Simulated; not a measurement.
**Run report: C₂H₃AlO, nudged elastic band (part 1 of 2)**

System: C₂H₃AlO.
Method: RKS r2SCAN/def2-SVP.

The run did not end well. One setting was made poor on purpose. It belongs to a series of runs on one base structure; here: band between the two ends.

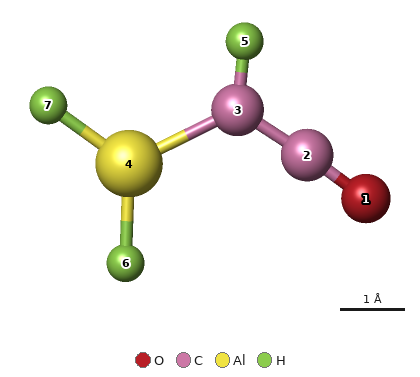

*The structure as given in the input (ball-and-stick view, seen on its broad side; atoms are numbered from 1 in the order of the input). Sticks mark near contacts.*

Bond lengths as drawn: Al–C 1.92 Å, Al–H 1.58 to 1.59 Å, C–C 1.32 Å, C–H 1.10 Å and C–O 1.16 Å.

**What the run reported**

| quantity | value |
| --- | --- |
| outcome | not converged |
| highest image above the start (band not converged) | 1.791 eV |
| highest image above the end | 0.438 eV |
| hardware | 2 threads of Intel Xeon @ 2.90GHz (Ice Lake), 16 GiB of memory available, shared host |
| wall time | 6.3 min (CPU time 11 min) |
| peak memory | 0.17 GiB |

The run did not converge: “NEB band did not converge after 60 iterations: max|band force component| = 4.91e-1 eV/Å (threshold 5.0e-2); raise `neb.max_iterations` in a new run, which can start from the last band evaluated (`neb.initial_path`, with `crystal.atoms` and `neb.final_atoms` set to its first and last images), add images, or start from endpoints closer to local minima …” Its last values aren't those of a finished run. A deliberately poor setting: few images.

**Input**
```yaml
crystal:
  periodic: [false, false, false]
  atoms:
    - { symbol: O, position_ang: [-0.442423, -2.015732, 1.631157] }
    - { symbol: C, position_ang: [0.083179, -1.305932, 0.872133] }
    - { symbol: C, position_ang: [0.613667, -0.456078, 0.012673] }
    - { symbol: Al, position_ang: [-0.373988, 1.083703, -0.571455] }
    - { symbol: H, position_ang: [1.628053, -0.668617, -0.345163] }
    - { symbol: H, position_ang: [-1.834151, 1.302694, 0.00538] }
    - { symbol: H, position_ang: [0.325662, 2.059961, -1.604724] }
basis:
  gaussian: { orbitals: def2-SVP }
hamiltonian:
  xc: r2scan
neb:
  order_check: false
  images: 3
  f_tol: 0.05
  max_iterations: 60
  climbing: true
  final_atoms:
    - { symbol: O, position_ang: [-0.83470544, -0.99641464, 1.25937884] }
    - { symbol: C, position_ang: [0.12468224, -0.90380511, 0.59498706] }
    - { symbol: C, position_ang: [1.11104302, -0.72994957, -0.25637373] }
    - { symbol: Al, position_ang: [0.8799825, 0.14104614, -2.02152502] }
    - { symbol: H, position_ang: [2.12111583, -1.06882091, 0.00379018] }
    - { symbol: H, position_ang: [-1.67151502, 2.07313492, -0.02803798] }
    - { symbol: H, position_ang: [-1.73060412, 1.48480817, 0.44778164] }
  initial_path:
    images:
      - { positions_ang: [[-0.442423, -2.015732, 1.631157], [0.083179, -1.305932, 0.872133], [0.613667, -0.456078, 0.012673], [-0.373988, 1.083703, -0.571455], [1.628053, -0.668617, -0.345163], [-1.834151, 1.302694, 0.00538], [0.325662, 2.059961, -1.604724]] }
      - { positions_ang: [[-0.35359729, -1.94856825, 1.57912109], [0.12373347, -1.22416896, 0.80582113], [0.57851864, -0.35832646, -0.05812468], [-0.49967415, 1.15672907, -0.61248126], [1.57473825, -0.49942022, -0.46709283], [-1.93284014, 1.39214207, -0.02682026], [0.50912021, 1.48161176, -1.22042219]] }
      - { positions_ang: [[-0.26477158, -1.88140451, 1.52708519], [0.16428795, -1.14240592, 0.73950926], [0.54337028, -0.26057492, -0.12892236], [-0.62536029, 1.22975513, -0.65350753], [1.5214235, -0.33022344, -0.58902267], [-2.03152927, 1.48159014, -0.05902052], [0.69257842, 0.90326251, -0.83612038]] }
      - { positions_ang: [[-0.54973851, -1.43890957, 1.39323201], [0.14448509, -1.02310551, 0.66724816], [0.82720665, -0.49526225, -0.19264804], [0.1273111, 0.68540064, -1.33751627], [1.82126966, -0.69952218, -0.29261624], [-1.85152215, 1.77736253, -0.04352925], [-0.51901285, 1.19403534, -0.19416937]] }
      - { positions_ang: [[-0.83470544, -0.99641464, 1.25937884], [0.12468224, -0.90380511, 0.59498706], [1.11104302, -0.72994957, -0.25637373], [0.8799825, 0.14104614, -2.02152502], [2.12111583, -1.06882091, 0.00379018], [-1.67151502, 2.07313492, -0.02803798], [-1.73060412, 1.48480817, 0.44778164]] }
```

Run as:
```bash
dft run input.yaml --threads 2 --pin off --max-ram 3072MiB --backend cpu --events-out ev --progress --plain --runs-dir out
```

**The program's output**
```
Engine: dft, x86_64-unknown-linux-gnu
Functional definition: r2SCAN
  parameter k0 = 0.174
  parameter k1 = 0.065
  parameter a1 = 4.9479
  exchange = r2scan_x(k0 = k0, k1 = k1, a1 = a1)
  correlation = r2scan_c
826 factors; their error is unknown
mean field evaluation 1: about -10751.9915 eV, gradient 4.9e1 eV
mean field evaluation 2: about -10744.4549 eV, gradient 6.8e1 eV
mean field evaluation 4: about -10757.4528 eV, gradient 1.2e1 eV
mean field evaluation 8: about -10757.7921 eV, gradient 1.9e-1 eV
mean field evaluation 16: about -10757.7573 eV, gradient 2.9e-5 eV
mean field -10757.75728124 eV, -395.3402882157 hartree, gradient 2.9e-5 eV, S^2 0.000000; 0 other end points of the search recorded, 0 dependent functions left out
the calculation of the forces begins
reference -10757.75729122 eV, -395.3402885826 hartree; 18, 18 occupied and 57, 57 virtual orbitals, 826 factors
826 factors; their error is unknown
mean field evaluation 32: about -10756.4040 eV, gradient 1.3e-3 eV
mean field -10756.40403023 eV, -395.2905571585 hartree, gradient 2.2e-5 eV, S^2 0.000000; 0 other end points of the search recorded, 0 dependent functions left out
[... from here on the field's lines of each further geometry are left out, up to the last ...]
NEB iter   1: max|band force component| = 8.729e0 eV/Å  barrier→ = 6.1818 eV  barrier← = 4.8285 eV  Δτ_max = 0.2000 Å  (161 SCF iters)
NEB iter   2: max|band force component| = 3.543e0 eV/Å  barrier→ = 3.9746 eV  barrier← = 2.6213 eV  Δτ_max = 0.2000 Å  (101 SCF iters)
NEB iter   3: max|band force component| = 4.422e0 eV/Å  barrier→ = 3.9717 eV  barrier← = 2.6185 eV  Δτ_max = 0.2000 Å  (104 SCF iters)
NEB iter   4: max|band force component| = 4.380e0 eV/Å  barrier→ = 3.7906 eV  barrier← = 2.4373 eV  Δτ_max = 0.0842 Å  (97 SCF iters)
NEB iter   5: max|band force component| = 4.087e0 eV/Å  barrier→ = 3.5482 eV  barrier← = 2.1949 eV  Δτ_max = 0.2000 Å  (96 SCF iters)
NEB iter   6: max|band force component| = 4.188e0 eV/Å  barrier→ = 3.0758 eV  barrier← = 1.7226 eV  Δτ_max = 0.2000 Å  (101 SCF iters)
NEB iter   7: max|band force component| = 5.876e0 eV/Å  barrier→ = 3.2657 eV  barrier← = 1.9124 eV  Δτ_max = 0.1002 Å  (99 SCF iters)
NEB iter   8: max|band force component| = 2.735e0 eV/Å  barrier→ = 2.8388 eV  barrier← = 1.4855 eV  Δτ_max = 0.2000 Å  (92 SCF iters)
NEB iter   9: max|band force component| = 1.765e0 eV/Å  barrier→ = 2.6086 eV  barrier← = 1.2553 eV  Δτ_max = 0.1947 Å  (97 SCF iters)
NEB iter  10: max|band force component| = 1.002e0 eV/Å  barrier→ = 2.4677 eV  barrier← = 1.1145 eV  Δτ_max = 0.1943 Å  (97 SCF iters)
NEB iter  11: max|band force component| = 8.879e-1 eV/Å  barrier→ = 2.3534 eV  barrier← = 1.0002 eV  Δτ_max = 0.2000 Å  (92 SCF iters)
NEB iter  12: max|band force component| = 8.999e-1 eV/Å  barrier→ = 2.2422 eV  barrier← = 0.8890 eV  Δτ_max = 0.0981 Å  (96 SCF iters)
NEB iter  13: max|band force component| = 4.711e-1 eV/Å  barrier→ = 2.1145 eV  barrier← = 0.7612 eV  CI = image 2  Δτ_max = 0.0999 Å  (92 SCF iters)
NEB iter  14: max|band force component| = 7.443e-1 eV/Å  barrier→ = 2.0914 eV  barrier← = 0.7381 eV  CI = image 2  Δτ_max = 0.0494 Å  (92 SCF iters)
NEB iter  15: max|band force component| = 7.216e-1 eV/Å  barrier→ = 2.0877 eV  barrier← = 0.7345 eV  CI = image 2  Δτ_max = 0.1005 Å  (93 SCF iters)
NEB iter  16: max|band force component| = 6.871e-1 eV/Å  barrier→ = 2.0538 eV  barrier← = 0.7005 eV  CI = image 2  Δτ_max = 0.1891 Å  (90 SCF iters)
NEB iter  17: max|band force component| = 4.090e-1 eV/Å  barrier→ = 1.9639 eV  barrier← = 0.6106 eV  CI = image 2  Δτ_max = 0.1946 Å  (95 SCF iters)
NEB iter  18: max|band force component| = 2.568e-1 eV/Å  barrier→ = 1.9400 eV  barrier← = 0.5867 eV  CI = image 2  Δτ_max = 0.2000 Å  (92 SCF iters)
NEB iter  19: max|band force component| = 3.380e-1 eV/Å  barrier→ = 1.9398 eV  barrier← = 0.5866 eV  CI = image 2  Δτ_max = 0.0983 Å  (90 SCF iters)
NEB iter  20: max|band force component| = 2.652e-1 eV/Å  barrier→ = 1.9329 eV  barrier← = 0.5796 eV  CI = image 2  Δτ_max = 0.0985 Å  (90 SCF iters)
NEB iter  21: max|band force component| = 1.520e-1 eV/Å  barrier→ = 1.9280 eV  barrier← = 0.5748 eV  CI = image 2  Δτ_max = 0.0992 Å  (91 SCF iters)
NEB iter  22: max|band force component| = 2.008e-1 eV/Å  barrier→ = 1.9241 eV  barrier← = 0.5709 eV  CI = image 2  Δτ_max = 0.0995 Å  (91 SCF iters)
NEB iter  23: max|band force component| = 2.578e-1 eV/Å  barrier→ = 1.9200 eV  barrier← = 0.5667 eV  CI = image 2  Δτ_max = 0.0996 Å  (90 SCF iters)
NEB iter  24: max|band force component| = 2.952e-1 eV/Å  barrier→ = 1.9145 eV  barrier← = 0.5613 eV  CI = image 2  Δτ_max = 0.0997 Å  (90 SCF iters)
NEB iter  25: max|band force component| = 2.992e-1 eV/Å  barrier→ = 1.9066 eV  barrier← = 0.5534 eV  CI = image 2  Δτ_max = 0.1004 Å  (89 SCF iters)
NEB iter  26: max|band force component| = 3.293e-1 eV/Å  barrier→ = 1.8968 eV  barrier← = 0.5435 eV  CI = image 2  Δτ_max = 0.2000 Å  (91 SCF iters)
NEB iter  27: max|band force component| = 4.440e-1 eV/Å  barrier→ = 1.8734 eV  barrier← = 0.5202 eV  CI = image 2  Δτ_max = 0.1986 Å  (91 SCF iters)
NEB iter  28: max|band force component| = 7.081e-1 eV/Å  barrier→ = 1.8525 eV  barrier← = 0.4992 eV  CI = image 2  Δτ_max = 0.1990 Å  (91 SCF iters)
NEB iter  29: max|band force component| = 3.183e-1 eV/Å  barrier→ = 1.8673 eV  barrier← = 0.5141 eV  CI = image 2  Δτ_max = 0.1972 Å  (91 SCF iters)
NEB iter  30: max|band force component| = 3.677e-1 eV/Å  barrier→ = 1.8370 eV  barrier← = 0.4838 eV  CI = image 2  Δτ_max = 0.1987 Å  (91 SCF iters)
NEB iter  31: max|band force component| = 3.550e-1 eV/Å  barrier→ = 1.8841 eV  barrier← = 0.5309 eV  CI = image 2  Δτ_max = 0.1979 Å  (92 SCF iters)
NEB iter  32: max|band force component| = 3.754e-1 eV/Å  barrier→ = 1.8524 eV  barrier← = 0.4991 eV  CI = image 2  Δτ_max = 0.1982 Å  (91 SCF iters)
NEB iter  33: max|band force component| = 4.842e-1 eV/Å  barrier→ = 1.9054 eV  barrier← = 0.5521 eV  CI = image 2  Δτ_max = 0.1990 Å  (92 SCF iters)
NEB iter  34: max|band force component| = 4.865e-1 eV/Å  barrier→ = 1.8643 eV  barrier← = 0.5110 eV  CI = image 2  Δτ_max = 0.1996 Å  (91 SCF iters)
NEB iter  35: max|band force component| = 5.974e-1 eV/Å  barrier→ = 1.8973 eV  barrier← = 0.5440 eV  CI = image 2  Δτ_max = 0.2000 Å  (93 SCF iters)
NEB iter  36: max|band force component| = 5.168e-1 eV/Å  barrier→ = 1.8441 eV  barrier← = 0.4909 eV  CI = image 2  Δτ_max = 0.1914 Å  (92 SCF iters)
NEB iter  37: max|band force component| = 4.778e-1 eV/Å  barrier→ = 1.8898 eV  barrier← = 0.5366 eV  CI = image 2  Δτ_max = 0.0996 Å  (93 SCF iters)
NEB iter  38: max|band force component| = 4.557e-1 eV/Å  barrier→ = 1.8661 eV  barrier← = 0.5128 eV  CI = image 2  Δτ_max = 0.1967 Å  (92 SCF iters)
NEB iter  39: max|band force component| = 4.826e-1 eV/Å  barrier→ = 1.8120 eV  barrier← = 0.4588 eV  CI = image 2  Δτ_max = 0.1982 Å  (91 SCF iters)
NEB iter  40: max|band force component| = 5.309e-1 eV/Å  barrier→ = 1.8005 eV  barrier← = 0.4473 eV  CI = image 2  Δτ_max = 0.1991 Å  (92 SCF iters)
NEB iter  41: max|band force component| = 8.088e-1 eV/Å  barrier→ = 1.8381 eV  barrier← = 0.4849 eV  CI = image 2  Δτ_max = 0.1995 Å  (93 SCF iters)
NEB iter  42: max|band force component| = 6.517e-1 eV/Å  barrier→ = 1.8101 eV  barrier← = 0.4568 eV  CI = image 2  Δτ_max = 0.1977 Å  (98 SCF iters)
NEB iter  43: max|band force component| = 8.143e-1 eV/Å  barrier→ = 1.8261 eV  barrier← = 0.4729 eV  CI = image 2  Δτ_max = 0.1960 Å  (93 SCF iters)
NEB iter  44: max|band force component| = 7.108e-1 eV/Å  barrier→ = 1.9008 eV  barrier← = 0.5475 eV  CI = image 2  Δτ_max = 0.1969 Å  (91 SCF iters)
NEB iter  45: max|band force component| = 3.000e-1 eV/Å  barrier→ = 1.8184 eV  barrier← = 0.4651 eV  CI = image 2  Δτ_max = 0.1990 Å  (92 SCF iters)
NEB iter  46: max|band force component| = 1.230e0 eV/Å  barrier→ = 1.9142 eV  barrier← = 0.5610 eV  CI = image 2  Δτ_max = 0.1001 Å  (93 SCF iters)
NEB iter  47: max|band force component| = 8.930e-1 eV/Å  barrier→ = 1.8469 eV  barrier← = 0.4937 eV  CI = image 2  Δτ_max = 0.1983 Å  (92 SCF iters)
NEB iter  48: max|band force component| = 3.244e-1 eV/Å  barrier→ = 1.7914 eV  barrier← = 0.4381 eV  CI = image 2  Δτ_max = 0.1995 Å  (92 SCF iters)
NEB iter  49: max|band force component| = 7.132e-1 eV/Å  barrier→ = 1.8403 eV  barrier← = 0.4870 eV  CI = image 2  Δτ_max = 0.2000 Å  (92 SCF iters)
NEB iter  50: max|band force component| = 1.569e0 eV/Å  barrier→ = 1.9617 eV  barrier← = 0.6084 eV  CI = image 2  Δτ_max = 0.1823 Å  (93 SCF iters)
NEB iter  51: max|band force component| = 1.152e0 eV/Å  barrier→ = 1.9656 eV  barrier← = 0.6124 eV  CI = image 2  Δτ_max = 0.0907 Å  (92 SCF iters)
NEB iter  52: max|band force component| = 7.053e-1 eV/Å  barrier→ = 1.8830 eV  barrier← = 0.5298 eV  CI = image 2  Δτ_max = 0.1826 Å  (92 SCF iters)
NEB iter  53: max|band force component| = 7.461e-1 eV/Å  barrier→ = 1.8512 eV  barrier← = 0.4979 eV  CI = image 2  Δτ_max = 0.1846 Å  (92 SCF iters)
NEB iter  54: max|band force component| = 7.023e-1 eV/Å  barrier→ = 1.9387 eV  barrier← = 0.5855 eV  CI = image 2  Δτ_max = 0.0910 Å  (94 SCF iters)
NEB iter  55: max|band force component| = 4.792e-1 eV/Å  barrier→ = 1.8928 eV  barrier← = 0.5395 eV  CI = image 2  Δτ_max = 0.1802 Å  (93 SCF iters)
NEB iter  56: max|band force component| = 5.019e-1 eV/Å  barrier→ = 1.8178 eV  barrier← = 0.4646 eV  CI = image 2  Δτ_max = 0.1821 Å  (91 SCF iters)
NEB iter  57: max|band force component| = 4.637e-1 eV/Å  barrier→ = 1.7938 eV  barrier← = 0.4406 eV  CI = image 2  Δτ_max = 0.0921 Å  (93 SCF iters)
NEB iter  58: max|band force component| = 6.657e-1 eV/Å  barrier→ = 1.8440 eV  barrier← = 0.4907 eV  CI = image 2  Δτ_max = 0.0914 Å  (94 SCF iters)
```
